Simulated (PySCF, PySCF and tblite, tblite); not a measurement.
# C₆H₄N₂O₂: a path driven as rotation about a bond, and NMR exchange, part 2 of 2

PySCF and tblite. Atoms count from 0.

## 9. The path in numbers

The job: settings as JSON, then the geometry in Å.

```
{"job": {"smiles": "CC(C(=O)C#N)=C(O)C#N", "charge": 0, "mult": 1, "motion": "rotation", "what": "enol ether", "atoms": [6, 7], "drives": [{"terms": [["t", [1, 6, 7, 13], 0.5], ["t", [8, 6, 7, 13], 0.5]], "by": 180, "n": 12}], "study": "path", "level": {"kind": "nmr", "xc": "PBE0", "basis": "pcSseg-1"}, "fields": [100, 400, 500], "first": 2, "seed": 508, "kind": "path"}, "charge": 0, "multiplicity": 1}
C     -0.147024    -1.389323     0.426169
C      0.002117     0.034608    -0.011883
C     -1.108794     0.951879     0.149984
O     -1.089349     2.137788    -0.176406
C     -2.300103     0.373042     0.744219
N     -3.249662    -0.061864     1.210872
C      1.157604     0.525010    -0.568757
O      1.340688     1.770755    -0.971370
C      2.281448    -0.339686    -0.749144
N      3.181848    -1.031206    -0.893965
H     -0.374373    -1.439446     1.491129
H      0.765336    -1.949148     0.238044
H     -0.967677    -1.869004    -0.107423
H      0.507263     2.286124    -0.803634
```

What it wrote:

```text
stationary points (kcal/mol above the start)
  n  kind          group   xTB      DFT    lowest mode
  0  minimum      Cs       0.00     0.00      56.8
  1  saddle       C1      13.72    15.22    -523.0
  2  minimum      Cs       8.39    11.55      37.7

GFN2-xTB energies: T/K, barrier G, reaction G (kcal/mol), k forward, k back (1/s)
 150.00    12.70     8.21   1.95e-06   1.76e+06
 200.00    12.65     8.15      0.126      1e+08
 250.00    12.59     8.07        103   1.17e+09
 298.15    12.54     7.99   8.03e+03    5.8e+09
 350.00    12.48     7.90   2.35e+05      2e+10
 400.00    12.43     7.80   2.69e+06   4.92e+10
 500.00    12.35     7.59   8.37e+07   1.74e+11

PBE0/pcSseg-1 + D3(BJ) energies: T/K, barrier G, reaction G (kcal/mol), k forward, k back (1/s)
 150.00    14.20    11.36   1.29e-08   4.62e+08
 200.00    14.14    11.30    0.00292   6.54e+09
 250.00    14.09    11.23       5.05    3.3e+10
 298.15    14.03    11.15        643   9.55e+10
 350.00    13.98    11.05   2.73e+04   2.18e+11
 400.00    13.93    10.96    4.1e+05   3.97e+11
 500.00    13.84    10.75   1.86e+07   9.27e+11
```

Barriers by level (kcal/mol; entropies in cal/(mol K)). Zero-point and thermal terms come from xTB in every row. ΔG‡ leaves symmetry out; the rate counts equivalent paths (a factor of 2); effective ΔG‡, where given, is the barrier that would give that rate by Eyring's equation alone:

```
                 level    ΔE‡  with zero-point    ΔH‡  ΔS‡  ΔG‡ (298 K)  ΔE of reaction  k at 298 K (1/s)  effective ΔG‡
              GFN2-xTB  13.72            12.79  12.93  1.3        12.54            8.39             8e+03          12.13
PBE0/pcSseg-1 + D3(BJ)  15.22            14.29  14.42  1.3        14.03           11.55           6.4e+02          13.62
```

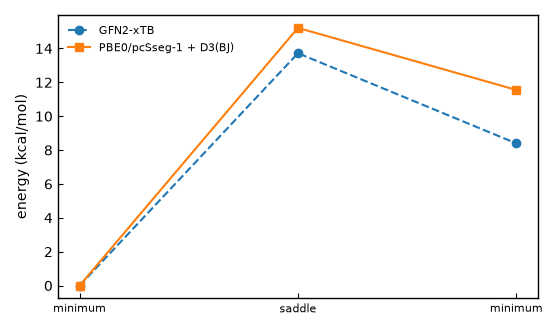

The xTB stationary points, at both levels.

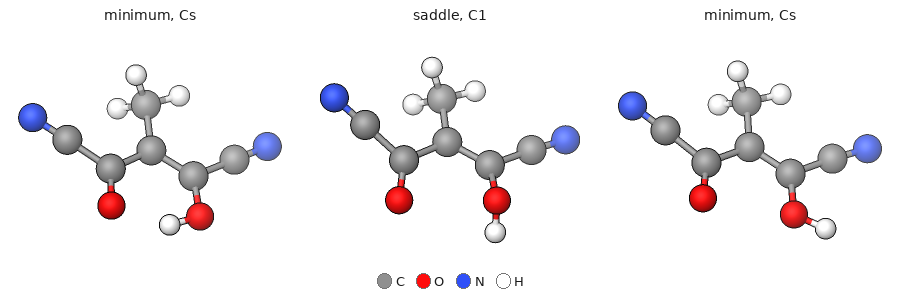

The stationary points in order.

Sites that the driver pairs across this motion, and where their lines would merge (no couplings; faster rotations or exchange between molecules can average them sooner):

```
nucleus        sites: shielding (ppm)  proton frequency (MHz)  spread (Hz)  coalescence (K)  lines at 298 K
    ¹⁷O  O3: -222.7; O3 (end): -385.5                     500        11040        not given               –
     ¹H  H13: 18.51; H13 (end): 26.46                     500         3973        not given               –
    ¹³C      C6: 30.4; C6 (end): 44.3                     500         1746        not given               –
    ¹⁷O    O7: 160.7; O7 (end): 177.0                     500         1101        not given               –
    ¹³C       C2: 7.4; C2 (end): 15.9                     500         1068        not given               –
    ¹⁵N    N5: -61.4; N5 (end): -46.1                     500          774        not given               –
    ¹³C      C1: 61.1; C1 (end): 58.5                     500          328        not given               –
    ¹³C    C0: 169.7; C0 (end): 167.1                     500          327        not given               –
```

A dash: the driver gave no coalescence for this row (it judged the minor form too scarce).

Rows that set an atom against itself at the end compare its shielding in the two forms.

Lines of quadrupolar nuclei are broad, so their coalescence could hardly be seen.

## 10. Shieldings, start: PBE/pcSseg-1

The job: settings as JSON, then the geometry in Å.

```
{"job": {"kind": "nmr", "xc": "PBE", "basis": "pcSseg-1", "pop": false}, "charge": 0, "multiplicity": 1}
C     -0.147024    -1.389323     0.426169
C      0.002117     0.034608    -0.011883
C     -1.108794     0.951879     0.149984
O     -1.089349     2.137788    -0.176406
C     -2.300103     0.373042     0.744219
N     -3.249662    -0.061864     1.210872
C      1.157604     0.525010    -0.568757
O      1.340688     1.770755    -0.971370
C      2.281448    -0.339686    -0.749144
N      3.181848    -1.031206    -0.893965
H     -0.374373    -1.439446     1.491129
H      0.765336    -1.949148     0.238044
H     -0.967677    -1.869004    -0.107423
H      0.507263     2.286124    -0.803634
```

What it wrote:

```text
coarse grid: 13296 points
cycle   1  E = -489.9976234765  dE =  1.673e+00  |g| = 1.112e+00  |ddm| = 3.965e+00
cycle   2  E = -488.3514508604  dE =  1.646e+00  |g| = 3.012e+00  |ddm| = 4.186e+00
cycle   3  E = -490.1741563291  dE = -1.823e+00  |g| = 5.137e-01  |ddm| = 3.534e+00
cycle   4  E = -490.2262958230  dE = -5.214e-02  |g| = 2.290e-01  |ddm| = 5.981e-01
cycle   5  E = -490.2341868131  dE = -7.891e-03  |g| = 1.326e-01  |ddm| = 2.569e-01
cycle   6  E = -490.2375986588  dE = -3.412e-03  |g| = 4.869e-02  |ddm| = 1.290e-01
cycle   7  E = -490.2380974535  dE = -4.988e-04  |g| = 1.154e-02  |ddm| = 4.078e-02
cycle   8  E = -490.2381207402  dE = -2.329e-05  |g| = 5.164e-03  |ddm| = 1.120e-02
cycle   9  E = -490.2381249769  dE = -4.237e-06  |g| = 3.288e-03  |ddm| = 6.169e-03
cycle  10  E = -490.2381271887  dE = -2.212e-06  |g| = 7.642e-04  |ddm| = 2.731e-03
final grid: 133136 points
cycle  11  E = -490.3405330706  dE =  1.640e-05  |g| = 2.308e-02  |ddm| = 6.728e-02
cycle  12  E = -490.3396243611  dE =  9.087e-04  |g| = 6.997e-02  |ddm| = 7.584e-02
cycle  13  E = -490.3406182939  dE = -9.939e-04  |g| = 9.685e-03  |ddm| = 6.332e-02
cycle  14  E = -490.3406366767  dE = -1.838e-05  |g| = 3.454e-03  |ddm| = 9.702e-03
cycle  15  E = -490.3406393382  dE = -2.661e-06  |g| = 8.573e-04  |ddm| = 3.566e-03
cycle  16  E = -490.3406395069  dE = -1.687e-07  |g| = 3.323e-04  |ddm| = 8.983e-04
cycle  17  E = -490.3406395264  dE = -1.953e-08  |g| = 1.426e-04  |ddm| = 3.128e-04
cycle  18  E = -490.3406395303  dE = -3.862e-09  |g| = 5.095e-05  |ddm| = 1.472e-04
cycle  19  E = -490.3406395309  dE = -6.776e-10  |g| = 1.032e-05  |ddm| = 5.319e-05
converged SCF energy = -490.3406395309

GIAO shielding tensors (ppm)
atom      isotropic    diamagn.    paramagn.     s11        s22        s33       span
  0 C      164.470     246.947     -82.477    154.899    158.433    180.078     25.179
  1 C       55.040     268.751    -213.711    -47.517     59.224    153.413    200.931
  2 C        9.415     246.783    -237.369    -86.009     33.831     80.423    166.432
  3 O     -206.614     399.707    -606.321   -631.552   -337.041    348.749    980.301
  4 C       67.055     261.719    -194.664    -43.904    -36.571    281.640    325.544
  5 N      -58.185     340.161    -398.346   -220.263   -180.042    225.749    446.013
  6 C       30.874     248.780    -217.906    -58.537     60.804     90.355    148.891
  7 O      145.938     387.377    -241.440    -10.859    142.984    305.688    316.547
  8 C       66.423     260.664    -194.241    -41.930    -40.755    281.953    323.884
  9 N      -73.985     340.701    -414.686   -227.130   -207.402    212.576    439.706
 10 H       29.161      30.049      -0.889     25.634     27.086     34.763      9.129
 11 H       29.124      31.021      -1.897     24.662     29.091     33.620      8.958
 12 H       29.160      30.051      -0.892     25.625     27.101     34.753      9.129
 13 H       18.292      31.351     -13.060      7.123     17.993     29.758     22.635
```

Wall time 41 s (1 thread of Arm Neoverse V1, shared host); peak memory 0.69 GiB.

This run: HOMO -7.16 eV, LUMO -4.54 eV; dipole 0.26 D.

## 11. Single-point energy, saddle of leg 1: PBE/pcSseg-1

The job: settings as JSON, then the geometry in Å.

```
{"job": {"kind": "sp", "xc": "PBE", "basis": "pcSseg-1", "pop": false}, "charge": 0, "multiplicity": 1}
C     -0.134082    -1.351324     0.544000
C     -0.053063     0.044252     0.015393
C     -1.201017     0.946123     0.259080
O     -1.168666     2.153559     0.211376
C     -2.424278     0.236261     0.615248
N     -3.397322    -0.298827     0.890519
C      1.023271     0.511994    -0.662321
O      1.052000     1.717006    -1.290850
C      2.174674    -0.311557    -0.846707
N      3.129721    -0.927685    -0.994646
H     -0.361722    -1.343593     1.609832
H      0.800923    -1.882912     0.385381
H     -0.935109    -1.895537     0.042528
H      1.494671     2.402238    -0.778833
```

What it wrote:

```text
coarse grid: 13296 points
cycle   1  E = -489.9427574209  dE =  1.670e+00  |g| = 1.164e+00  |ddm| = 3.926e+00
cycle   2  E = -486.9587476303  dE =  2.984e+00  |g| = 3.545e+00  |ddm| = 4.968e+00
cycle   3  E = -489.9240417415  dE = -2.965e+00  |g| = 1.008e+00  |ddm| = 4.320e+00
cycle   4  E = -490.1827132353  dE = -2.587e-01  |g| = 3.183e-01  |ddm| = 1.313e+00
cycle   5  E = -490.1573489370  dE =  2.536e-02  |g| = 4.488e-01  |ddm| = 6.213e-01
cycle   6  E = -490.2065895867  dE = -4.924e-02  |g| = 7.235e-02  |ddm| = 3.786e-01
cycle   7  E = -490.2073137623  dE = -7.242e-04  |g| = 4.254e-02  |ddm| = 9.627e-02
cycle   8  E = -490.2077632371  dE = -4.495e-04  |g| = 1.126e-02  |ddm| = 4.467e-02
cycle   9  E = -490.2077920912  dE = -2.885e-05  |g| = 3.004e-03  |ddm| = 1.161e-02
cycle  10  E = -490.2077937678  dE = -1.677e-06  |g| = 1.457e-03  |ddm| = 3.624e-03
final grid: 133136 points
cycle  11  E = -490.3135604275  dE =  6.267e-06  |g| = 2.058e-02  |ddm| = 5.396e-02
cycle  12  E = -490.3128243618  dE =  7.361e-04  |g| = 6.311e-02  |ddm| = 7.317e-02
cycle  13  E = -490.3136320560  dE = -8.077e-04  |g| = 8.098e-03  |ddm| = 6.163e-02
cycle  14  E = -490.3136451608  dE = -1.310e-05  |g| = 2.532e-03  |ddm| = 8.457e-03
cycle  15  E = -490.3136463626  dE = -1.202e-06  |g| = 9.378e-04  |ddm| = 2.718e-03
cycle  16  E = -490.3136465473  dE = -1.847e-07  |g| = 3.399e-04  |ddm| = 8.999e-04
cycle  17  E = -490.3136465681  dE = -2.073e-08  |g| = 1.322e-04  |ddm| = 3.367e-04
cycle  18  E = -490.3136465717  dE = -3.635e-09  |g| = 4.800e-05  |ddm| = 1.320e-04
cycle  19  E = -490.3136465722  dE = -4.643e-10  |g| = 1.506e-05  |ddm| = 3.985e-05
converged SCF energy = -490.3136465722
```

It took 31 s on 1 thread of Arm Neoverse V1, shared host; peak memory 0.46 GiB.

This run: HOMO -7.14 eV, LUMO -4.48 eV; dipole 1.66 D.

## 12. Shieldings, end: PBE/pcSseg-1

The job: settings as JSON, then the geometry in Å.

```
{"job": {"kind": "nmr", "xc": "PBE", "basis": "pcSseg-1", "pop": false}, "charge": 0, "multiplicity": 1}
C     -0.185585    -1.363016     0.432049
C     -0.110650     0.073738     0.017310
C     -1.300393     0.917789     0.198452
O     -1.398247     2.091072    -0.082655
C     -2.431947     0.198565     0.777773
N     -3.342487    -0.327239     1.229224
C      1.021152     0.608885    -0.518589
O      1.113434     1.893257    -0.896610
C      2.176518    -0.204064    -0.701327
N      3.140428    -0.799078    -0.877629
H     -0.428977    -1.439897     1.491925
H      0.757540    -1.873642     0.253322
H     -0.971508    -1.877621    -0.121223
H      1.984432     2.104705    -1.256902
```

What it wrote:

```text
coarse grid: 13296 points
cycle   1  E = -489.9480923028  dE =  1.688e+00  |g| = 1.161e+00  |ddm| = 3.957e+00
cycle   2  E = -486.5311235795  dE =  3.417e+00  |g| = 3.467e+00  |ddm| = 4.981e+00
cycle   3  E = -489.7397839483  dE = -3.209e+00  |g| = 1.289e+00  |ddm| = 4.388e+00
cycle   4  E = -490.1977250933  dE = -4.579e-01  |g| = 2.663e-01  |ddm| = 1.386e+00
cycle   5  E = -490.1540158870  dE =  4.371e-02  |g| = 4.718e-01  |ddm| = 6.808e-01
cycle   6  E = -490.2137004898  dE = -5.968e-02  |g| = 1.061e-01  |ddm| = 4.774e-01
cycle   7  E = -490.2157578293  dE = -2.057e-03  |g| = 5.063e-02  |ddm| = 1.092e-01
cycle   8  E = -490.2162362281  dE = -4.784e-04  |g| = 2.142e-02  |ddm| = 5.286e-02
cycle   9  E = -490.2163343448  dE = -9.812e-05  |g| = 6.851e-03  |ddm| = 2.082e-02
cycle  10  E = -490.2163432211  dE = -8.876e-06  |g| = 2.199e-03  |ddm| = 6.838e-03
final grid: 133136 points
cycle  11  E = -490.3211050948  dE =  1.178e-07  |g| = 1.971e-02  |ddm| = 5.551e-02
cycle  12  E = -490.3205017186  dE =  6.034e-04  |g| = 5.706e-02  |ddm| = 7.063e-02
cycle  13  E = -490.3211661676  dE = -6.644e-04  |g| = 9.786e-03  |ddm| = 6.127e-02
cycle  14  E = -490.3211853756  dE = -1.921e-05  |g| = 2.474e-03  |ddm| = 9.250e-03
cycle  15  E = -490.3211863773  dE = -1.002e-06  |g| = 9.831e-04  |ddm| = 2.686e-03
cycle  16  E = -490.3211865982  dE = -2.209e-07  |g| = 3.889e-04  |ddm| = 1.058e-03
cycle  17  E = -490.3211866301  dE = -3.191e-08  |g| = 1.174e-04  |ddm| = 3.733e-04
cycle  18  E = -490.3211866325  dE = -2.359e-09  |g| = 5.809e-05  |ddm| = 1.293e-04
cycle  19  E = -490.3211866332  dE = -7.490e-10  |g| = 1.178e-05  |ddm| = 4.756e-05
converged SCF energy = -490.3211866332

GIAO shielding tensors (ppm)
atom      isotropic    diamagn.    paramagn.     s11        s22        s33       span
  0 C      161.812     246.102     -84.290    151.574    156.086    177.776     26.203
  1 C       53.928     265.682    -211.754    -38.368     56.763    143.390    181.758
  2 C       15.544     242.383    -226.838    -81.491     51.183     76.941    158.431
  3 O     -363.904     396.749    -760.653  -1022.178   -434.349    364.815   1386.993
  4 C       67.903     262.524    -194.621    -45.226    -32.936    281.871    327.097
  5 N      -42.594     339.720    -382.314   -198.756   -169.007    239.982    438.739
  6 C       43.628     248.064    -204.436    -31.216     66.597     95.504    126.719
  7 O      159.008     383.440    -224.432     45.725    188.866    242.435    196.710
  8 C       64.737     262.080    -197.343    -48.776    -40.625    283.614    332.390
  9 N      -69.228     341.038    -410.266   -208.886   -203.743    204.946    413.832
 10 H       28.949      29.620      -0.671     25.575     26.816     34.455      8.880
 11 H       29.169      30.805      -1.636     24.787     29.402     33.318      8.531
 12 H       28.950      29.608      -0.658     25.600     26.784     34.465      8.866
 13 H       26.338      28.769      -2.431     21.006     24.482     33.525     12.519
```

It took 42 s on 1 thread of Arm Neoverse V1, shared host; peak memory 0.7 GiB.

In short: HOMO -6.87 eV, LUMO -4.21 eV; dipole 3.02 D.

## 13. Second level: PBE/pcSseg-1 + D3(BJ)

The job: settings as JSON, then the geometry in Å.

```
{"job": {"smiles": "CC(C(=O)C#N)=C(O)C#N", "charge": 0, "mult": 1, "motion": "rotation", "what": "enol ether", "atoms": [6, 7], "drives": [{"terms": [["t", [1, 6, 7, 13], 0.5], ["t", [8, 6, 7, 13], 0.5]], "by": 180, "n": 12}], "study": "path", "level": {"kind": "nmr", "xc": "PBE", "basis": "pcSseg-1", "wide": true}, "fields": [100, 400, 500], "first": 2, "seed": 508, "kind": "pathvar"}, "charge": 0, "multiplicity": 1}
C     -0.147024    -1.389323     0.426169
C      0.002117     0.034608    -0.011883
C     -1.108794     0.951879     0.149984
O     -1.089349     2.137788    -0.176406
C     -2.300103     0.373042     0.744219
N     -3.249662    -0.061864     1.210872
C      1.157604     0.525010    -0.568757
O      1.340688     1.770755    -0.971370
C      2.281448    -0.339686    -0.749144
N      3.181848    -1.031206    -0.893965
H     -0.374373    -1.439446     1.491129
H      0.765336    -1.949148     0.238044
H     -0.967677    -1.869004    -0.107423
H      0.507263     2.286124    -0.803634
```

What it wrote:

```text
stationary points (kcal/mol above the start)
  n  kind          group   xTB      DFT    lowest mode
  0  minimum      Cs       0.00     0.00      56.8
  1  saddle       C1      13.72    17.05    -523.0
  2  minimum      Cs       8.39    12.34      37.7

GFN2-xTB energies: T/K, barrier G, reaction G (kcal/mol), k forward, k back (1/s)
 150.00    12.70     8.21   1.95e-06   1.76e+06
 200.00    12.65     8.15      0.126      1e+08
 250.00    12.59     8.07        103   1.17e+09
 298.15    12.54     7.99   8.03e+03    5.8e+09
 350.00    12.48     7.90   2.35e+05      2e+10
 400.00    12.43     7.80   2.69e+06   4.92e+10
 500.00    12.35     7.59   8.37e+07   1.74e+11

PBE0/pcSseg-1 + D3(BJ) energies: T/K, barrier G, reaction G (kcal/mol), k forward, k back (1/s)
 150.00    14.20    11.36   1.29e-08   4.62e+08
 200.00    14.14    11.30    0.00292   6.54e+09
 250.00    14.09    11.23       5.05    3.3e+10
 298.15    14.03    11.15        643   9.55e+10
 350.00    13.98    11.05   2.73e+04   2.18e+11
 400.00    13.93    10.96    4.1e+05   3.97e+11
 500.00    13.84    10.75   1.86e+07   9.27e+11

PBE/pcSseg-1 + D3(BJ) energies: T/K, barrier G, reaction G (kcal/mol), k forward, k back (1/s)
 150.00    16.03    12.15   2.75e-11   1.37e+07
 200.00    15.98    12.09    2.9e-05   4.68e+08
 250.00    15.92    12.01      0.126   4.01e+09
 298.15    15.87    11.93       29.1   1.63e+10
 350.00    15.81    11.84   1.96e+03   4.83e+10
 400.00    15.76    11.74   4.09e+04   1.06e+11
 500.00    15.67    11.53   2.93e+06   3.23e+11
```

Barriers by level (kcal/mol; entropies in cal/(mol K)). Zero-point and thermal terms come from xTB in every row. ΔG‡ leaves symmetry out; the rate counts equivalent paths (a factor of 2); effective ΔG‡, where given, is the barrier that would give that rate by Eyring's equation alone:

```
                 level    ΔE‡  with zero-point    ΔH‡  ΔS‡  ΔG‡ (298 K)  ΔE of reaction  k at 298 K (1/s)  effective ΔG‡
              GFN2-xTB  13.72            12.79  12.93  1.3        12.54            8.39             8e+03          12.13
PBE0/pcSseg-1 + D3(BJ)  15.22            14.29  14.42  1.3        14.03           11.55           6.4e+02          13.62
 PBE/pcSseg-1 + D3(BJ)  17.05            16.12  16.26  1.3        15.87           12.34                29          15.46
```

## 14. Summary of results

This closing draws on all 2 parts.

| quantity | value |
| --- | --- |
| barrier (PBE0/pcSseg-1 + D3(BJ)) | ΔE‡ 15.2, ΔG‡(298 K) 14.0 kcal/mol |
| barrier (GFN2-xTB) | ΔE‡ 13.7 kcal/mol |
| rate at 298 K | 6.4e+02 s⁻¹ |
| end of the path | 11.6 kcal/mol from the start |

The barrier is 15.2 kcal/mol at the DFT level (xTB: 13.7); with thermal terms and the count of paths the DFT value gives a rate of 6.4e+02 s⁻¹ at 298 K. An error of 1.4 kcal/mol changes that rate tenfold. PBE/pcSseg-1 + D3(BJ) moves the barrier from 15.2 to 17.1 kcal/mol.
